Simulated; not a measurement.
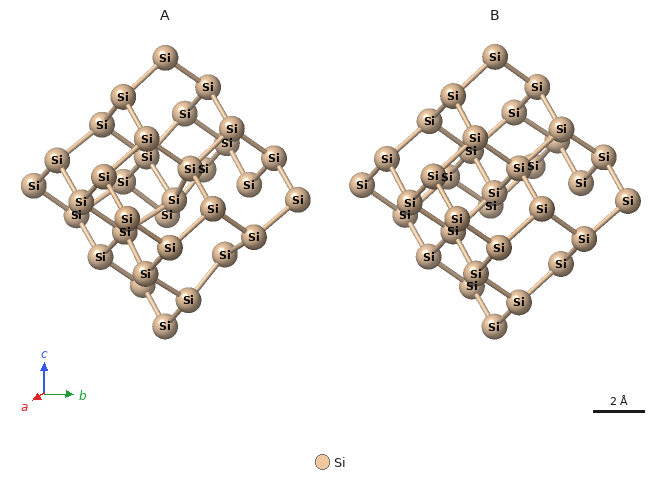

Two geometries of a defect cell of composition Si214 (cell charge +1), drawn at one scale. One is the start of a relaxation, the other its converged end. The picture is a ball-and-stick view of the atoms within 5.8 Å of the atom that moves most (axes of the cell of the calculation (origin shifted)), seen slightly off an axis.

Method: DFT, PBEsol, PAW, plane waves. (plane-wave cutoff 420 eV; k-point mesh 1 × 1 × 1; mesh shifted by (0.25, 0.25, 0.25); collinear spin; atoms relaxed in a fixed cell; force threshold 0.03 eV/Å; at most 80 steps)

Which of the two is the end point?

Answer. Structure A is the relaxed one. The largest move is that of a Si atom, 0.48 Å roughly along [0 3 −2]. The lattice vectors keep their values. Among the contacts that change: Si–Si 3.839 → 2.931 Å, Si–Si 2.347 → 2.435 Å, Si–Si 2.364 → 2.450 Å, Si–Si 2.310 → 2.393 Å. Bond angles that change, for instance: Si–Si–Si 110.3° → 98.6°, Si–Si–Si 110.7° → 101.2°, Si–Si–Si 108.0° → 117.4°. The energy falls by 2.138 eV per cell of the calculation in 11 geometry steps. Largest force component: 1.3 eV/Å at the start, 0.0083 eV/Å at the end. The forces were under the threshold at step 4, but the run went on from there. The program noted that the starting moments weren't kept. The run took 2.3 min on 1 × NVIDIA GB300 with 8 threads of Arm Neoverse-V2, peak memory 3.3 GiB.

Limits of the set-up: the cell is charged, on a uniform background, and energies carry no finite-size correction.
